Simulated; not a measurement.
# A single-molecule junction: (CH2)8 chain with amine ends, between Au (111) faces with adatoms

Where do the molecule's levels lie against the Fermi level, and what passes?

Calculated with an electronic-structure code; DFT PBE, plane waves, PAW; relaxation of a junction, electrodes held but for their tips, in the first sound run; inputs show where later runs differ.

## Step 1: The structure

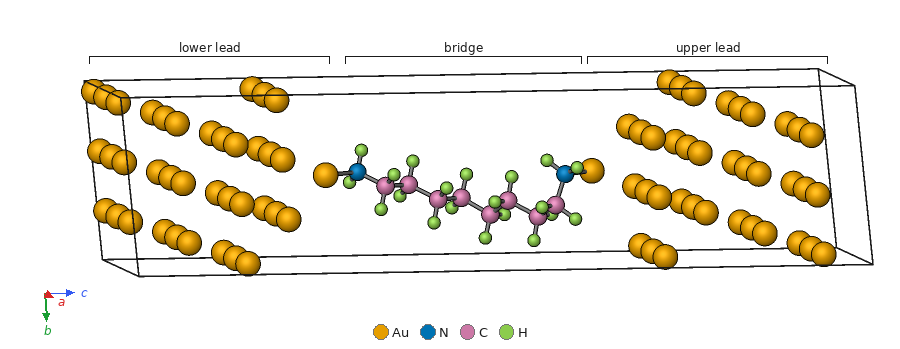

The cell as given, from the side, with the c axis across the page (gold orange, nitrogen blue, carbon pink, hydrogen green).

The cell holds 104 atoms: 74 Au, 2 N, 8 C and 20 H. Its edges and angles: a = 8.825 Å, b = 8.825 Å, c = 33.390 Å, α = 90.0°, β = 90.0°, γ = 60.0°. Electrodes: Au (111) 3x3 face with an adatom; the apex atoms were set 12.111 Å apart; the free molecule is NCCCCCCCCN. Regions: lower lead, 37 atoms (37 Au); bridge, 30 atoms (2 N, 8 C and 20 H); upper lead, 37 atoms (37 Au). The structure is stacked along c, and the current runs across the ab planes.

## Step 2: Relaxing the junction

The bridge and the electrodes' tips relax, while 72 atoms stay at the lead's spacing, so that the ends still repeat as a lead.

The input, input.yaml:

```yaml
crystal:
  lattice:
    - [8.8246926292, 0.0, 0.0]
    - [4.4123463146, 7.6424079975, 0.0]
    - [0.0, 0.0, 33.3904096313]
  atoms:
    - { symbol: Au, position: [0.722222222, 0.722222222, 0.0] }
    - { symbol: Au, position: [0.722222222, 0.055555556, 0.0] }
    - { symbol: Au, position: [0.722222222, 0.388888889, 0.0] }
    - { symbol: Au, position: [0.055555556, 0.722222222, 0.0] }
    - { symbol: Au, position: [0.055555556, 0.055555556, 0.0] }
    - { symbol: Au, position: [0.055555556, 0.388888889, 0.0] }
    - { symbol: Au, position: [0.388888889, 0.722222222, 0.0] }
    - { symbol: Au, position: [0.388888889, 0.055555556, 0.0] }
    - { symbol: Au, position: [0.388888889, 0.388888889, 0.0] }
    - { symbol: Au, position: [0.833333333, 0.833333333, 0.071930148] }
    - { symbol: Au, position: [0.833333333, 0.166666667, 0.071930148] }
    - { symbol: Au, position: [0.833333333, 0.5, 0.071930148] }
    - { symbol: Au, position: [0.166666667, 0.833333333, 0.071930148] }
    - { symbol: Au, position: [0.166666667, 0.166666667, 0.071930148] }
    - { symbol: Au, position: [0.166666667, 0.5, 0.071930148] }
    - { symbol: Au, position: [0.5, 0.833333333, 0.071930148] }
    - { symbol: Au, position: [0.5, 0.166666667, 0.071930148] }
    - { symbol: Au, position: [0.5, 0.5, 0.071930148] }
    - { symbol: Au, position: [0.944444444, 0.944444444, 0.143860297] }
    - { symbol: Au, position: [0.944444444, 0.277777778, 0.143860297] }
    - { symbol: Au, position: [0.944444444, 0.611111111, 0.143860297] }
    - { symbol: Au, position: [0.277777778, 0.944444444, 0.143860297] }
    - { symbol: Au, position: [0.277777778, 0.277777778, 0.143860297] }
    - { symbol: Au, position: [0.277777778, 0.611111111, 0.143860297] }
    - { symbol: Au, position: [0.611111111, 0.944444444, 0.143860297] }
    - { symbol: Au, position: [0.611111111, 0.277777778, 0.143860297] }
    - { symbol: Au, position: [0.611111111, 0.611111111, 0.143860297] }
    - { symbol: Au, position: [0.055555556, 0.055555556, 0.215790445] }
    - { symbol: Au, position: [0.055555556, 0.388888889, 0.215790445] }
    - { symbol: Au, position: [0.055555556, 0.722222222, 0.215790445] }
[... 7 lines left out ...]
    - { symbol: "N", position: [0.340542924, 0.500847897, 0.334003263] }
    - { symbol: C, position: [0.379221757, 0.57807368, 0.368337551] }
    - { symbol: C, position: [0.27360189, 0.582442857, 0.405039683] }
    - { symbol: C, position: [0.313988334, 0.663459657, 0.44111723] }
    - { symbol: C, position: [0.208823945, 0.667270191, 0.477925603] }
    - { symbol: C, position: [0.232766334, 0.760604273, 0.513967255] }
    - { symbol: C, position: [0.418768817, 0.666172878, 0.531007467] }
    - { symbol: C, position: [0.430842987, 0.75664425, 0.569065296] }
    - { symbol: C, position: [0.616681734, 0.676531265, 0.585775593] }
    - { symbol: "N", position: [0.68383855, 0.497895063, 0.59992882] }
    - { symbol: H, position: [0.366594931, 0.377729012, 0.341081654] }
    - { symbol: H, position: [0.209947695, 0.570408082, 0.327872048] }
    - { symbol: H, position: [0.519594757, 0.501787058, 0.374764075] }
    - { symbol: H, position: [0.349294194, 0.710750988, 0.360503513] }
    - { symbol: H, position: [0.133259338, 0.658205433, 0.398258703] }
    - { symbol: H, position: [0.303637601, 0.44920373, 0.412558532] }
    - { symbol: H, position: [0.283260988, 0.796950293, 0.433730766] }
    - { symbol: H, position: [0.454383885, 0.587585475, 0.447593451] }
    - { symbol: H, position: [0.244591699, 0.533321404, 0.486354693] }
    - { symbol: H, position: [0.069304422, 0.735012209, 0.47020248] }
    - { symbol: H, position: [0.141001588, 0.770894491, 0.537421137] }
    - { symbol: H, position: [0.196389551, 0.894743491, 0.505564777] }
    - { symbol: H, position: [0.456789062, 0.530000021, 0.537523003] }
    - { symbol: H, position: [0.510991545, 0.664208109, 0.508761952] }
    - { symbol: H, position: [0.343535902, 0.753826167, 0.592086866] }
    - { symbol: H, position: [0.383538117, 0.894997211, 0.562450384] }
    - { symbol: H, position: [0.704912302, 0.678590641, 0.562974231] }
    - { symbol: H, position: [0.615984973, 0.756554026, 0.610933311] }
    - { symbol: H, position: [0.806464116, 0.451610358, 0.61126674] }
    - { symbol: H, position: [0.697284444, 0.418301585, 0.576466459] }
[... 29 lines left out ...]
    - { symbol: Au, position: [0.611111111, 0.944444444, 0.928069852] }
    - { symbol: Au, position: [0.611111111, 0.277777778, 0.928069852] }
    - { symbol: Au, position: [0.944444444, 0.611111111, 0.928069852] }
    - { symbol: Au, position: [0.944444444, 0.944444444, 0.928069852] }
    - { symbol: Au, position: [0.944444444, 0.277777778, 0.928069852] }
    - { symbol: Au, position: [0.277777778, 0.611111111, 0.928069852] }
    - { symbol: Au, position: [0.277777778, 0.944444444, 0.928069852] }
    - { symbol: Au, position: [0.277777778, 0.277777778, 0.928069852] }
kpoints:
  mp_grid: { grid: [2, 2, 1] }
scf:
  occupations: { method: fermi_dirac, width: 0.1 }
hamiltonian:
  xc: pbe
relax:
  constraints:
    - { sites: [0, 1, 2, 3, 4, 5, 6, 7, 8, 9, 10, 11, 12, 13, 14, 15, 16, 17, 18, 19, 20, 21, 22, 23, 24, 25, 26, 27, 28, 29, 30, 31, 32, 33, 34, 35, 68, 69, 70, 71, 72, 73, 74, 75, 76, 77, 78, 79, 80, 81, 82, 83, 84, 85, 86, 87, 88, 89, 90, 91, 92, 93, 94, 95, 96, 97, 98, 99, 100, 101, 102, 103] }
  f_tol: 0.05
  max_steps: 35
```

Run with:

```bash
> dft run input.yaml --threads 16 --pin off --max-ram 61440MiB --backend cuda --events-out ev --progress --plain --runs-dir out --max-vram 78GiB
```

Numbers of over 12 decimals in the logs are rounded to 6 here.

The program printed:

```text
Engine: dft, aarch64-unknown-linux-gnu
Pseudopotentials: kind: paw
Pseudopotential: Au, paw, valence charge 19, recommended cutoff 420 eV (normal), Au.paw
Pseudopotential: N, paw, valence charge 5, recommended cutoff 420 eV (normal), N.paw
Pseudopotential: C, paw, valence charge 4, recommended cutoff 420 eV (normal), C.paw
Pseudopotential: H, paw, valence charge 1, recommended cutoff 420 eV (normal), H.paw
Functional definition: PBE
  parameter kappa = 0.804
  parameter beta = 0.066725
  exchange = pbe_x(kappa = kappa, mu = beta*pi^2/3)
  correlation = pbe_c(beta = beta)
[...]
Crystal: 104 atoms, lattice volume = 2251.913 Å³
Basis set: ecut = 420 eV, 44037 PW (Γ), exchange–correlation on 120×120×450 points (8 copies of the dense FFT grid, shifted against one another)
Bands: 881, of which v1, the nominal top of the filled ones, is band 734 counted from 1 (733 counted from 0)
Symmetry: 1 space group operations
Space group: P1 (ITA 1), of the structure as read, at distance tolerance 1.3e-4 Å
k-points: 4
Non-local potential: Au, projectors of the file, l = 0: 3, l = 1: 2, l = 2: 2, l = 3: 1
Non-local potential: N, projectors of the file, l = 0: 2, l = 1: 2, l = 2: 1
Non-local potential: C, projectors of the file, l = 0: 2, l = 1: 2, l = 2: 1
Non-local potential: H, projectors of the file, l = 0: 2, l = 1: 1
PAW form: soft (Blöchl's): semilocal exchange-correlation on the pseudo side does not see the compensation charge
PAW one-centre angular grid: Au, 590 points (default); XC on 64 Gauss nodes
PAW one-centre angular grid: N, 110 points (default); XC on 64 Gauss nodes
PAW one-centre angular grid: C, 110 points (default); XC on 64 Gauss nodes
PAW one-centre angular grid: H, 110 points (default); XC on 64 Gauss nodes
Initial density: superposition of atomic densities (neutral atoms: chi_scale 0, normalization atom), corrected by the library's trained network
Initial wavefunctions: pseudopotential atomic-orbital guess
[...]
Functional: x = pbe(κ = 0.804, μ = 0.219515), c = pbe(β = 0.066725)
SCF iter   1: F=—  HF=-976139.981297 eV  |F-HF|=—  |Δ(HF+E_count)|=         —  Δρ=3.75e-3  dr2=1.11e1  ethr=1.77e-3  ⟨swp⟩=5.0  Hψ=12340  notcnv=0  defer=415
preconditioner: auto → LDOS  [metal: Δε(μ)=0.125 eV  Ē_g=9.077 eV  σ=0.100 eV  W_gap=0.29  n_scr=638 (ndim 8)  ℏωp=23.2 eV  f_vac=0.320  D(μ)=39.04/eV (n_scr^D=228)  β→1.0]
SCF iter   2: F=—  HF=-976139.781533 eV  |F-HF|=—  |Δ(HF+E_count)|=   2.00e-1  Δρ=2.45e-3  dr2=2.10e-1  ethr=7.54e-4  ⟨swp⟩=2.0  Hψ=4134  notcnv=0  defer=426
[...]
SCF iter   7: F=-976139.754832 eV  HF=-976139.754849 eV  |F-HF|=1.73e-5  |Δ(HF+E_count)|=   2.02e-5  Δρ=1.31e-5  dr2=1.89e-5  ethr=4.26e-9  ⟨swp⟩=2.0  Hψ=10787  notcnv=0
SCF 1 converged in 7 iterations: F = -976139.754832 eV  dr2 = 1.89e-5
  greatest PAW one-centre occupation: 1.000 electrons in one spin orbital (limit 2), on the Au atom at site 69 (counted from 0), in its partial waves of l = 0
relax step   1: F+E_penalty+E_count = -976139.75483215 eV  Δ(F+E_penalty+E_count) = +0.000e0 eV  max|allowed force component| = 9.791e-1 eV/Å  Δτ_max = 0.0000 Å  (7 SCF iters, dr2 threshold 6.25e-5 eV, accepted)
[...]
preconditioner: auto → LDOS  [metal: Δε(μ)=0.123 eV  Ē_g=8.981 eV  σ=0.100 eV  W_gap=0.29  n_scr=638 (ndim 8)  ℏωp=23.2 eV  f_vac=0.320  D(μ)=37.30/eV (n_scr^D=216)  β→1.0]
[...]
SCF 2 converged in 6 iterations: F = -976139.942387 eV  dr2 = 4.17e-6
relax step   2: F+E_penalty+E_count = -976139.94238718 eV  Δ(F+E_penalty+E_count) = -1.876e-1 eV  max|allowed force component| = 8.225e-1 eV/Å  Δτ_max = 0.1915 Å  (6 SCF iters, dr2 threshold 5.99e-5 eV, accepted)
[...]
SCF 3 converged in 6 iterations: F = -976140.031052 eV  dr2 = 1.87e-6
  greatest PAW one-centre occupation: 1.000 electrons in one spin orbital (limit 2), on the Au atom at site 34 (counted from 0), in its partial waves of l = 0
relax step   3: F+E_penalty+E_count = -976140.03105188 eV  Δ(F+E_penalty+E_count) = -8.866e-2 eV  max|allowed force component| = 1.778e-1 eV/Å  Δτ_max = 0.1097 Å  (6 SCF iters, dr2 threshold 4.23e-5 eV, accepted)
[... from here on, the SCF cycles and remarks between the steps are left out ...]
relax step   4: F+E_penalty+E_count = -976139.98813390 eV  Δ(F+E_penalty+E_count) = +4.292e-2 eV  max|allowed force component| = 6.815e-1 eV/Å  Δτ_max = 0.2000 Å  (8 SCF iters, rejected (line search))
relax step   5: F+E_penalty+E_count = -976140.05032240 eV  Δ(F+E_penalty+E_count) = -1.927e-2 eV  max|allowed force component| = 3.292e-2 eV/Å  Δτ_max = 0.0844 Å  (7 SCF iters, accepted)
relax step   6: F+E_penalty+E_count = -976140.05614407 eV  Δ(F+E_penalty+E_count) = -5.822e-3 eV  max|allowed force component| = 4.926e-2 eV/Å  Δτ_max = 0.0713 Å  (8 SCF iters, accepted)
relax step   7: F+E_penalty+E_count = -976140.06140546 eV  Δ(F+E_penalty+E_count) = -5.261e-3 eV  max|allowed force component| = 4.595e-2 eV/Å  Δτ_max = 0.1168 Å  (8 SCF iters, accepted)
relax step   8: F+E_penalty+E_count = -976140.06811295 eV  Δ(F+E_penalty+E_count) = -6.707e-3 eV  max|allowed force component| = 8.369e-2 eV/Å  Δτ_max = 0.1944 Å  (8 SCF iters, accepted)
relax step   9: F+E_penalty+E_count = -976140.07285784 eV  Δ(F+E_penalty+E_count) = -4.745e-3 eV  max|allowed force component| = 1.380e-1 eV/Å  Δτ_max = 0.1925 Å  (6 SCF iters, dr2 threshold 6.09e-6 eV, accepted)
relax step  10: F+E_penalty+E_count = -976140.07630263 eV  Δ(F+E_penalty+E_count) = -3.445e-3 eV  max|allowed force component| = 1.269e-1 eV/Å  Δτ_max = 0.0719 Å  (5 SCF iters, dr2 threshold 1.90e-5 eV, accepted)
relax step  11: F+E_penalty+E_count = -976140.08107111 eV  Δ(F+E_penalty+E_count) = -4.768e-3 eV  max|allowed force component| = 9.517e-2 eV/Å  Δτ_max = 0.1762 Å  (6 SCF iters, dr2 threshold 1.36e-5 eV, accepted)
relax step  12: F+E_penalty+E_count = -976140.08361406 eV  Δ(F+E_penalty+E_count) = -2.543e-3 eV  max|allowed force component| = 7.995e-2 eV/Å  Δτ_max = 0.1593 Å  (6 SCF iters, dr2 threshold 5.09e-6 eV, accepted)
relax step  13: F+E_penalty+E_count = -976140.08530366 eV  Δ(F+E_penalty+E_count) = -1.690e-3 eV  max|allowed force component| = 6.714e-2 eV/Å  Δτ_max = 0.0637 Å  (6 SCF iters, dr2 threshold 3.59e-6 eV, accepted)
relax step  14: F+E_penalty+E_count = -976140.08736397 eV  Δ(F+E_penalty+E_count) = -2.060e-3 eV  max|allowed force component| = 3.972e-2 eV/Å  Δτ_max = 0.1513 Å  (6 SCF iters, dr2 threshold 3.18e-6 eV, accepted)
[...]
relax step  15: F+E_penalty+E_count = -976140.08736475 eV  Δ(F+E_penalty+E_count) = -7.808e-7 eV  max|allowed force component| = 3.985e-2 eV/Å  Δτ_max = 0.0000 Å  (4 SCF iters, accepted)
[...]
- { symbol: C, position: [0.210573, 0.862565, 0.512245] }
    - { symbol: C, position: [0.389354, 0.728491, 0.529437] }
    - { symbol: C, position: [0.440294, 0.791432, 0.567125] }
    - { symbol: C, position: [0.625481, 0.665785, 0.581743] }
    - { symbol: N, position: [0.646511, 0.494389, 0.594164] }
    - { symbol: H, position: [0.339254, 0.448848, 0.342370] }
    - { symbol: H, position: [0.217189, 0.637740, 0.320274] }
    - { symbol: H, position: [0.496421, 0.568426, 0.378638] }
    - { symbol: H, position: [0.352397, 0.772440, 0.356500] }
    - { symbol: H, position: [0.097736, 0.778881, 0.391722] }
    - { symbol: H, position: [0.237474, 0.567789, 0.411441] }
    - { symbol: H, position: [0.263282, 0.895836, 0.429691] }
    - { symbol: H, position: [0.412632, 0.682962, 0.446480] }
    - { symbol: H, position: [0.161204, 0.674439, 0.482117] }
    - { symbol: H, position: [0.020935, 0.892638, 0.467099] }
    - { symbol: H, position: [0.110559, 0.896827, 0.535641] }
    - { symbol: H, position: [0.210983, 0.984561, 0.505110] }
    - { symbol: H, position: [0.386120, 0.607425, 0.536001] }
    - { symbol: H, position: [0.491818, 0.694046, 0.506606] }
    - { symbol: H, position: [0.347580, 0.813750, 0.591633] }
    - { symbol: H, position: [0.431372, 0.918487, 0.561107] }
    - { symbol: H, position: [0.721225, 0.645999, 0.558076] }
    - { symbol: H, position: [0.655979, 0.720318, 0.608074] }
    - { symbol: H, position: [0.770468, 0.414306, 0.604830] }
    - { symbol: H, position: [0.629231, 0.431528, 0.570395] }
    - { symbol: Au, position: [0.484952, 0.510364, 0.647760] }
    - { symbol: Au, position: [0.277777778, 0.277778, 0.712279406] }
    - { symbol: Au, position: [0.277777778, 0.611111, 0.712279406] }
    - { symbol: Au, position: [0.277778, 0.944444, 0.712279406] }
    - { symbol: Au, position: [0.611111111, 0.277778, 0.712279406] }
    - { symbol: Au, position: [0.611111111, 0.611111, 0.712279406] }
    - { symbol: Au, position: [0.611111111, 0.944444, 0.712279406] }
    - { symbol: Au, position: [0.944444, 0.277778, 0.712279406] }
    - { symbol: Au, position: [0.944444, 0.611111, 0.712279406] }
    - { symbol: Au, position: [0.944444, 0.944444, 0.712279406] }
    - { symbol: Au, position: [0.388888889, 0.388889, 0.784209555] }
    - { symbol: Au, position: [0.388889, 0.722222, 0.784209555] }
    - { symbol: Au, position: [0.388888889, 0.055555556, 0.784209555] }
    - { symbol: Au, position: [0.722222, 0.388889, 0.784209555] }
    - { symbol: Au, position: [0.722222, 0.722222, 0.784209555] }
    - { symbol: Au, position: [0.722222, 0.055555556, 0.784209555] }
    - { symbol: Au, position: [0.055556, 0.388889, 0.784209555] }
    - { symbol: Au, position: [0.055556, 0.722222, 0.784209555] }
    - { symbol: Au, position: [0.055556, 0.055555556, 0.784209555] }
    - { symbol: Au, position: [0.5, 0.5, 0.856139703] }
    - { symbol: Au, position: [0.500000, 0.833333, 0.856139703] }
    - { symbol: Au, position: [0.5, 0.166667, 0.856139703] }
    - { symbol: Au, position: [0.833333, 0.5, 0.856139703] }
    - { symbol: Au, position: [0.833333, 0.833333, 0.856139703] }
    - { symbol: Au, position: [0.833333, 0.166667, 0.856139703] }
    - { symbol: Au, position: [0.166666667, 0.5, 0.856139703] }
    - { symbol: Au, position: [0.166666667, 0.833333, 0.856139703] }
    - { symbol: Au, position: [0.166666667, 0.166667, 0.856139703] }
    - { symbol: Au, position: [0.611111111, 0.611111, 0.928069852] }
    - { symbol: Au, position: [0.611111111, 0.944444, 0.928069852] }
    - { symbol: Au, position: [0.611111111, 0.277778, 0.928069852] }
    - { symbol: Au, position: [0.944444, 0.611111, 0.928069852] }
    - { symbol: Au, position: [0.944444, 0.944444, 0.928069852] }
    - { symbol: Au, position: [0.944444, 0.277778, 0.928069852] }
    - { symbol: Au, position: [0.277777778, 0.611111, 0.928069852] }
    - { symbol: Au, position: [0.277778, 0.944444, 0.928069852] }
    - { symbol: Au, position: [0.277777778, 0.277778, 0.928069852] }
```

Run time: 30 s. Hardware: 1 × NVIDIA GB200 with 16 threads of Arm Neoverse V2, shared host; peak memory 1.9 GiB; 93 s of CPU time.

Step by step:

| step | energy less that of the first step (eV) | largest force component (eV/Å) |
| --- | --- | --- |
| 1 | 0.0000 | 0.9791 |
| 2 | -0.1876 | 0.8225 |
| 3 | -0.2762 | 0.1778 |
| 4 | -0.2333 | 0.6815 |
| 5 | -0.2955 | 0.0329 |
| 6 | -0.3013 | 0.0493 |
| 7 | -0.3066 | 0.0460 |
| 8 | -0.3133 | 0.0837 |
| 9 | -0.3180 | 0.1380 |
| 10 | -0.3215 | 0.1269 |
| 11 | -0.3262 | 0.0952 |
| 12 | -0.3288 | 0.0800 |
| 13 | -0.3305 | 0.0671 |
| 14 | -0.3325 | 0.0397 |
| 15 | -0.3325 | 0.0398 |

Relaxation step 4 was tried and not accepted.

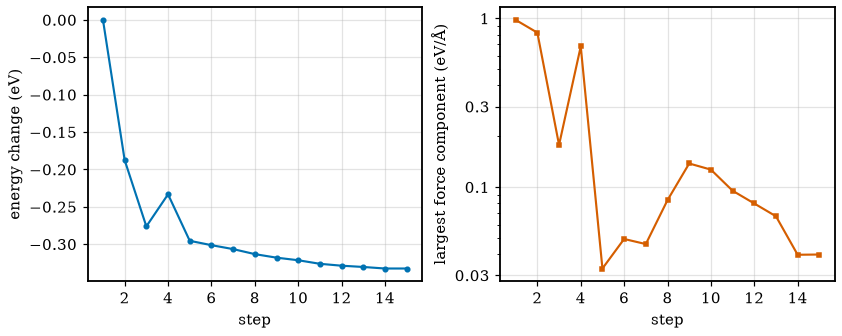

Energy and largest force along the relaxation.

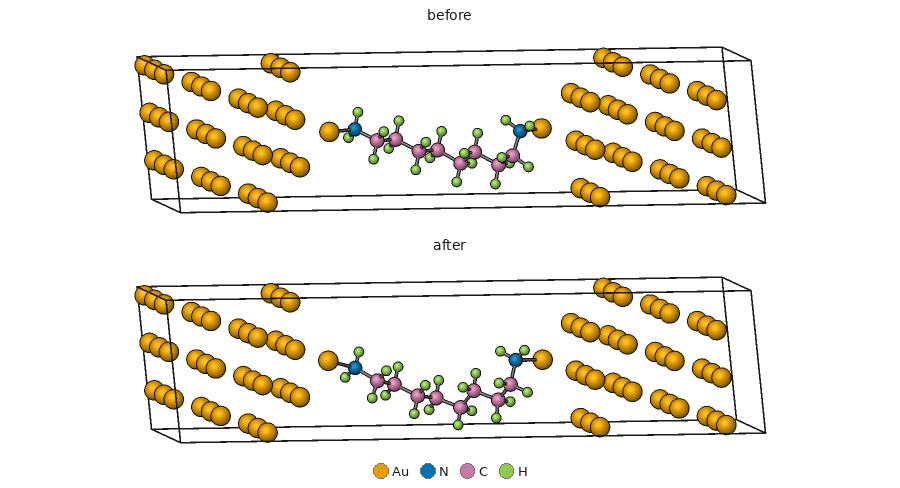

Before and after, at one scale.

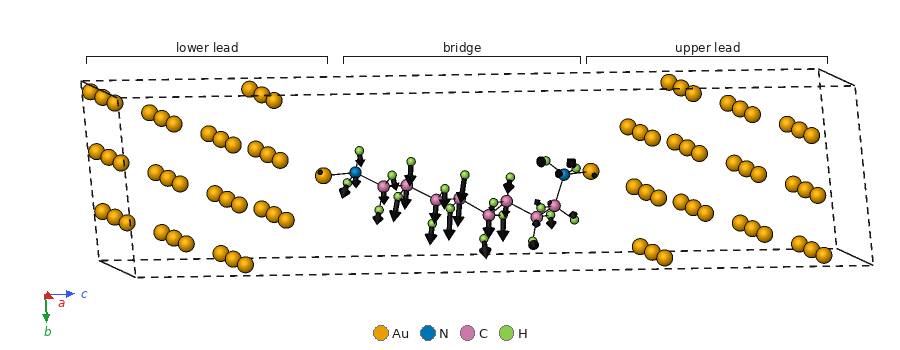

Displacements in the relaxation, scaled; the longest in the cell stands for 1.24 Å.

The atoms that moved most (Å):

```csv
atom,dx,dy,dz,length
H57,0.269,1.205,-0.104,1.239
H56,-0.113,1.078,-0.142,1.094
C42,0.130,1.001,-0.101,1.014
H58,0.287,0.962,-0.059,1.006
H52,0.219,0.922,-0.218,0.973
H53,-0.061,0.906,-0.037,0.909
H59,0.525,0.686,-0.015,0.864
C40,0.113,0.826,-0.094,0.839
```

This step gave:

```yaml
energy_at_zero_smearing: -976139.4873 eV
```

The largest force component on a free atom ends at 0.040 eV/Å, under the limit of 0.05. The apex atoms end 12.27 Å apart, and their nearest bridge atoms lie at 2.25 Å (Au–N) and 2.25 Å (Au–N).

[end of part 1 of 3]

[Logs are printed without paths, hosts, clocks, repeated set-up lines and the standing remarks that a program may print on its own settings, such as how far it seeks lower states.]

[Hosts, paths, dates, database ids (printed as entryN), source tags and the programs' standing remarks are cut or masked in the printed files.]
